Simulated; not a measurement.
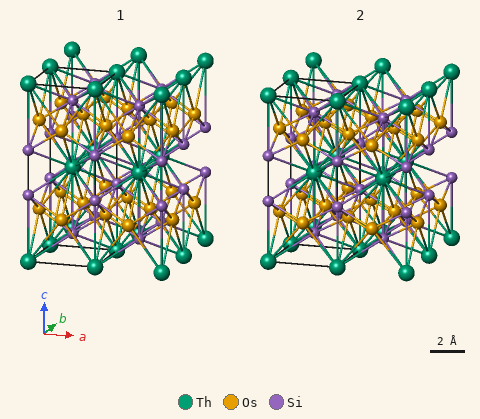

Two geometries of a crystal of ThSi2Os2 (built on the ThCr2Si2 type) (coarse preliminary run), drawn at one scale. One is the start of a relaxation, the other its converged end. Style: ball-and-stick. Shown: the conventional cell (2 times the calculation's cell), repeated 2 × 2 × 1 with one cell outlined, slightly off an axis. Lengths and directions refer to the drawn axes.

Theory: DFT PBEsol, scalar-relativistic, plane waves, PAW. Settings: plane-wave cutoff 420 eV; k-point mesh 6 × 6 × 6; occupations gaussian; smearing width 0.05 eV; no spin polarisation; cell relaxed at fixed volume; force threshold 0.04 eV/Å; at most 40 steps.

### Which of the two is the end point?

Structure 2 is the relaxed one. The energy falls by 0.398 eV per cell of the calculation in 3 accepted moves (4 points after the start). The largest force component goes from 1.2 to 0.0077 eV/Å. The pressure goes from −16.39 to −14.68 GPa. At 1 point the geometry stayed and the basis and grid were re-selected for the new cell (energy shift of 0.3 meV per cell of the calculation at most each time). The largest moves relative to the cell, 0.11 Å, are those of Si atoms. Os and Th stay in place. The drawn cell changes at constant volume: a = b 4.157 → 4.303 Å (+3.5 %), c 10.887 → 10.164 Å (−6.6 %). Near-neighbour distances that change, for instance: Si–Th 4.072 → 3.694 Å, Si–Th 3.244 → 3.344 Å, Os–Th 3.425 → 3.329 Å, Os–Si 2.479 → 2.441 Å. The space group stays I4/mmm (No. 139).

Time and hardware: the PBEsol fixed-volume relaxation behind this (5 atoms in its input) needed 9.6 s on 4 threads of Arm Neoverse V1, with a peak memory of 0.49 GiB. Launch command: `dft run input.yaml --threads 4 --pin off --max-ram 8192MiB --backend cpu --events-out ev --progress --plain --runs-dir out`. The host was shared, and the program was a development build.
